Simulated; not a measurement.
# CH4BNO: molecular dynamics

Purpose: to follow the molecule's vibrations and see whether its bonds hold. The start is relaxed first. Runs: 40 steps of 2 fs under a Langevin thermostat at 300 K; 150 steps of 0.5 fs under a Langevin thermostat at 500 K. SMILES of the start: OC1BN1.

All numbers below are computed with an electronic-structure code (RKS B3LYP/def2-SVP).

## (1) Starting point

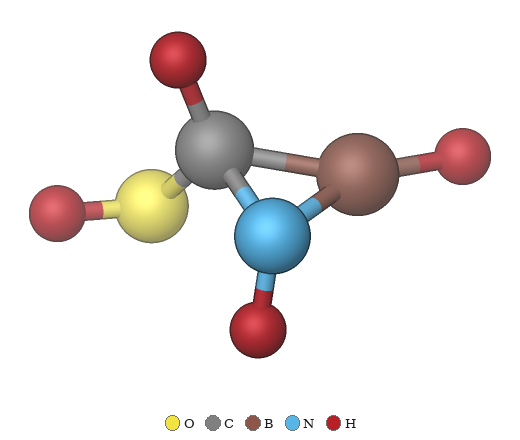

The starting structure, seen from a chosen angle (oxygen yellow, carbon grey, boron brown, nitrogen blue, hydrogen red).

Coordinates:

```xyz
8

O    -0.4119    0.7607   -1.0633
C    -0.0338    0.4777    0.2158
B     1.0129   -0.6411    0.2321
N    -0.3956   -0.7974    0.6386
H    -1.3324    1.2507   -0.9714
H    -0.0261    1.2777    1.0051
H     2.1520   -1.0722    0.0432
H    -0.8729   -1.3132   -0.1559
```

## (2) Relaxing the start

File input.yaml:

```yaml
crystal:
  periodic: [false, false, false]
  atoms:
    - { symbol: O, position_ang: [-0.4119, 0.7607, -1.0633] }
    - { symbol: C, position_ang: [-0.0338, 0.4777, 0.2158] }
    - { symbol: B, position_ang: [1.0129, -0.6411, 0.2321] }
    - { symbol: "N", position_ang: [-0.3956, -0.7974, 0.6386] }
    - { symbol: H, position_ang: [-1.3324, 1.2507, -0.9714] }
    - { symbol: H, position_ang: [-0.0261, 1.2777, 1.0051] }
    - { symbol: H, position_ang: [2.152, -1.0722, 0.0432] }
    - { symbol: H, position_ang: [-0.8729, -1.3132, -0.1559] }
basis:
  gaussian: { orbitals: def2-SVP }
hamiltonian:
  xc: b3lyp
relax:
  f_tol: 0.02
  max_steps: 40
scf:
  lower_state_search: "off"
```

Command:

```bash
$ dft run input.yaml --threads 1 --pin off --max-ram 2048MiB --backend cpu --events-out ev --progress --plain --runs-dir out
```

Output (excerpt; [...] marks lines left out):

```text
Warning: RAYON_NUM_THREADS=1 ignored (pool sized by the plan → 1); use --threads N
[...]
Functional definition: B3LYP
[...]
853 factors; integrals over basis functions are off by at most 2.4e-4 eV
[...]
mean field -5309.45998382 eV, -195.1190555242 hartree, gradient 3.0e-6 eV, S^2 0.000000; 0 other end points of the search recorded, 0 dependent functions left out
[...]
reference -5309.46019375 eV, -195.1190632389 hartree; 15, 15 occupied and 61, 61 virtual orbitals, 853 factors
relax step   1: F+E_penalty+E_count = -5309.45998382 eV  Δ(F+E_penalty+E_count) = +0.000e0 eV  max|allowed force component| = 3.687e0 eV/Å  Δτ_max = 0.0000 Å  (15 SCF iters, accepted)
[...]
relax step   3: F+E_penalty+E_count = -5310.29424761 eV  Δ(F+E_penalty+E_count) = -2.585e-1 eV  max|allowed force component| = 1.124e0 eV/Å  Δτ_max = 0.1813 Å  (20 SCF iters, accepted)
[...]
relax step   5: F+E_penalty+E_count = -5310.50779554 eV  Δ(F+E_penalty+E_count) = -7.719e-2 eV  max|allowed force component| = 6.453e-1 eV/Å  Δτ_max = 0.1330 Å  (19 SCF iters, accepted)
[...]
relax step   7: F+E_penalty+E_count = -5310.55474873 eV  Δ(F+E_penalty+E_count) = -4.012e-2 eV  max|allowed force component| = 4.133e-1 eV/Å  Δτ_max = 0.0947 Å  (19 SCF iters, accepted)
[...]
relax step   9: F+E_penalty+E_count = -5310.57108612 eV  Δ(F+E_penalty+E_count) = -1.749e-3 eV  max|allowed force component| = 5.104e-2 eV/Å  Δτ_max = 0.0192 Å  (19 SCF iters, accepted)
[...]
relax step  10: F+E_penalty+E_count = -5310.57116928 eV  Δ(F+E_penalty+E_count) = -8.316e-5 eV  max|allowed force component| = 9.946e-3 eV/Å  Δτ_max = 0.0027 Å  (13 SCF iters, accepted)
Total energy: -5310.57138524 eV, -195.1598987731 hartree
Atom 0 at    -0.356884     1.073662    -1.098448 Å, force    -0.007691     0.000796     0.006088 eV/Å
Atom 1 at    -0.005492     0.499045     0.125177 Å, force    -0.006187    -0.000622     0.000028 eV/Å
Atom 2 at     1.073759    -0.630701     0.159884 Å, force     0.005736     0.003057     0.001401 eV/Å
Atom 3 at    -0.239899    -0.931577     0.303419 Å, force    -0.009946    -0.002841     0.000290 eV/Å
Atom 4 at    -1.257700     1.420867    -1.034448 Å, force     0.009586    -0.002472    -0.001257 eV/Å
Atom 5 at    -0.255545     1.135879     0.990975 Å, force     0.001295    -0.000964    -0.004126 eV/Å
Atom 6 at     2.177255    -1.080729     0.100934 Å, force     0.000952    -0.001599    -0.001524 eV/Å
Atom 7 at    -1.043294    -1.543545     0.396707 Å, force     0.006254     0.004646    -0.000900 eV/Å
Dipole moment:    -0.477714    -0.104246     0.237869 e Å
Checks for a lower state left out: stability, starts, cluster_reference, orbital_swaps, neighbouring_geometries, increment
```

Run time: 84 s. Hardware: 1 thread of Intel Xeon at 2.50GHz (Skylake/Cascade Lake), shared host; peak memory 0.14 GiB.

Step by step:

```csv
step,energy from step 1 (eV),largest force component (eV/Å)
1,0.0000,3.6867
2,-0.5757,1.5499
3,-0.8343,1.1239
4,-0.9706,1.4141
5,-1.0478,0.6453
6,-1.0546,0.6226
7,-1.0948,0.4133
8,-1.1094,0.2155
9,-1.1111,0.0510
10,-1.1112,0.0099
```

Step 1 is the start.

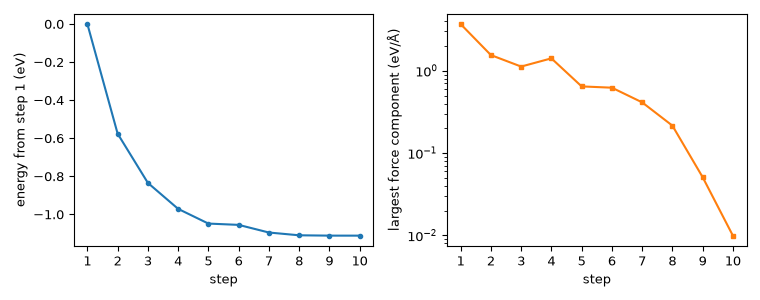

How energy and force went from step to step.

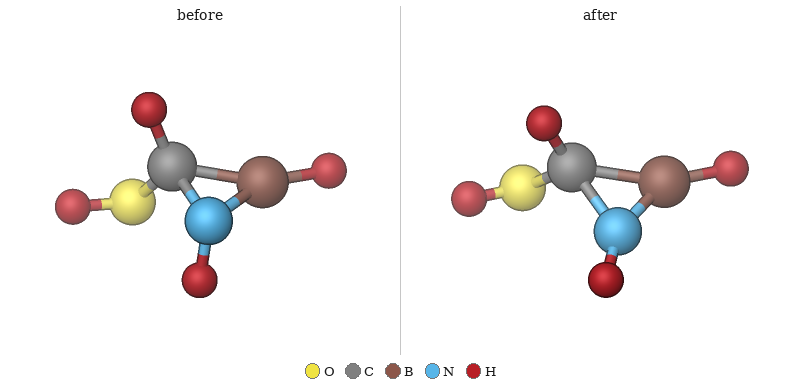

Before and after, at one scale.

After: Bond lengths: O1–C2 1.397 Å, C2–B3 1.563 Å, C2–N4 1.461 Å, B3–N4 1.355 Å, O1–H5 0.968 Å, C2–H6 1.103 Å, B3–H7 1.193 Å, N4–H8 1.014 Å. Angles: O1–C2–B3 119.4°, O1–C2–N4 118.0°, O1–C2–H6 113.1°, B3–C2–N4 53.1°, B3–C2–H6 123.8°, N4–C2–H6 115.7°, C2–O1–H5 108.9°, C2–B3–N4 59.6°, C2–B3–H7 155.5°, N4–B3–H7 144.9°, C2–N4–B3 67.3°, C2–N4–H8 136.8°, B3–N4–H8 155.7°.

## (3) Run 1

40 steps of 2 fs under a Langevin thermostat at 300 K, from the relaxed start.

File input.yaml:

```yaml
crystal:
  periodic: [false, false, false]
  atoms:
    - { symbol: O, position_ang: [-0.356884, 1.073662, -1.098448] }
    - { symbol: C, position_ang: [-0.005492, 0.499045, 0.125177] }
    - { symbol: B, position_ang: [1.073759, -0.630701, 0.159884] }
    - { symbol: "N", position_ang: [-0.239899, -0.931577, 0.303419] }
    - { symbol: H, position_ang: [-1.2577, 1.420867, -1.034448] }
    - { symbol: H, position_ang: [-0.255545, 1.135879, 0.990975] }
    - { symbol: H, position_ang: [2.177255, -1.080729, 0.100934] }
    - { symbol: H, position_ang: [-1.043294, -1.543545, 0.396707] }
basis:
  gaussian: { orbitals: def2-SVP }
hamiltonian:
  xc: b3lyp
md:
  timestep: 2.0
  n_steps: 40
  ensemble: nvt_langevin
  temperature: 300.0
  initial_velocities: maxwell_boltzmann
  seed: 504458
  friction: 0.01
scf:
  lower_state_search: "off"
```

Command:

```bash
$ dft run input.yaml --threads 1 --pin off --max-ram 2048MiB --backend cpu --events-out ev --progress --plain --runs-dir out
```

Output (excerpt; [...] marks lines left out):

```text
Warning: RAYON_NUM_THREADS=1 ignored (pool sized by the plan → 1); use --threads N
[...]
[... 1 set-up line as earlier in the session ...]
[...]
850 factors; integrals over basis functions are off by at most 2.9e-4 eV
[...]
mean field -5310.57115672 eV, -195.1598903750 hartree, gradient 1.5e-6 eV, S^2 0.000000; 0 other end points of the search recorded, 0 dependent functions left out
[...]
reference -5310.57137363 eV, -195.1598983464 hartree; 15, 15 occupied and 61, 61 virtual orbitals, 850 factors
md step     0: t =     0.00 fs  T =   262.5 K  F+E_penalty+E_count = -5310.57115672 eV  E_kin = 0.271446 eV  (15 SCF iters)
[...]
md step    10: t =    20.00 fs  T =   237.6 K  F+E_penalty+E_count = -5310.41669331 eV  E_kin = 0.245673 eV  (20 SCF iters)
[...]
md step    20: t =    40.00 fs  T =   339.6 K  F+E_penalty+E_count = -5310.45873627 eV  E_kin = 0.351198 eV  (19 SCF iters)
[...]
Total energy: -5310.39169653 eV, -195.1532953349 hartree
Atom 0 at    -0.259857     0.775206    -1.390641 Å, force    -0.468709    -0.022801     0.404337 eV/Å
Atom 1 at     0.034951     0.643146    -0.004676 Å, force     1.146288     0.836870    -0.741328 eV/Å
Atom 2 at     1.039251    -0.495644     0.388237 Å, force     0.145217     0.102510     0.135224 eV/Å
Atom 3 at    -0.275119    -0.561309     0.681926 Å, force    -0.643786     0.277709    -0.281667 eV/Å
Atom 4 at    -0.725604     1.619703    -1.481189 Å, force    -0.035688    -0.260852    -0.182509 eV/Å
Atom 5 at    -0.162988     1.610974     0.492052 Å, force     0.232482    -0.235583     0.321526 eV/Å
Atom 6 at     2.007403    -1.174839     0.422195 Å, force     0.358851     0.043437     0.031122 eV/Å
Atom 7 at    -1.154515    -0.922343     0.972882 Å, force    -0.734654    -0.741289     0.313295 eV/Å
Dipole moment:    -0.373835     0.162397     0.277405 e Å
Checks for a lower state left out: stability, starts, cluster_reference, orbital_swaps, neighbouring_geometries, increment
```

Wall time 4.7 min (1 thread of Intel Xeon at 2.50GHz (Skylake/Cascade Lake), shared host); peak memory 0.14 GiB.

## (4) Frames and traces

One step in 3; energies are changes from step 0:

```csv
time (fs),T (K),potential energy change (meV/atom)
0.0,262,0.0
6.0,175,14.3
12.0,173,15.4
18.0,234,16.4
24.0,263,12.9
30.0,259,14.6
36.0,299,12.2
42.0,372,12.3
48.0,262,28.4
54.0,172,41.0
60.0,308,23.6
66.0,333,16.0
72.0,196,36.0
78.0,245,29.1
80.0,323,22.5
```

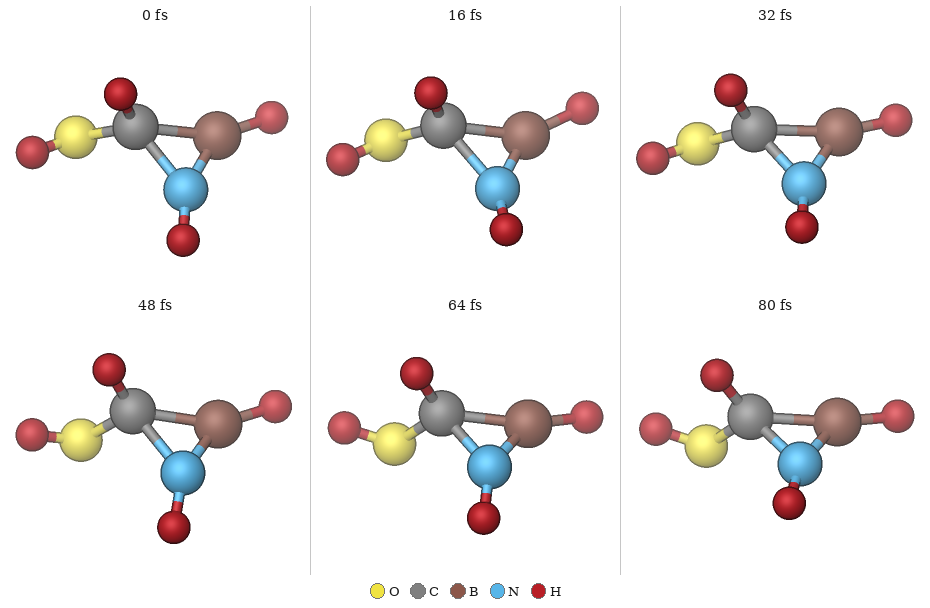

Six frames of the run, seen from a chosen angle. Sticks join atoms within a bonding distance in each frame.

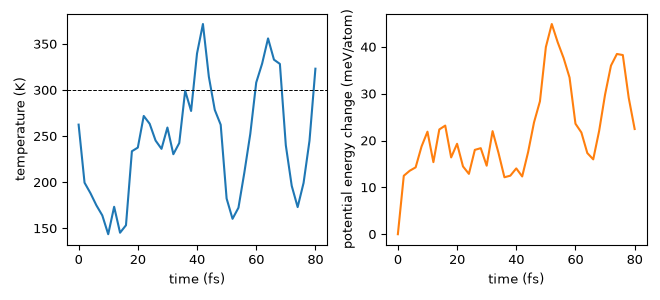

Traces against time; each panel has its own scale. The dashed line is the set temperature.

(Part 1 of 2 ends here.)
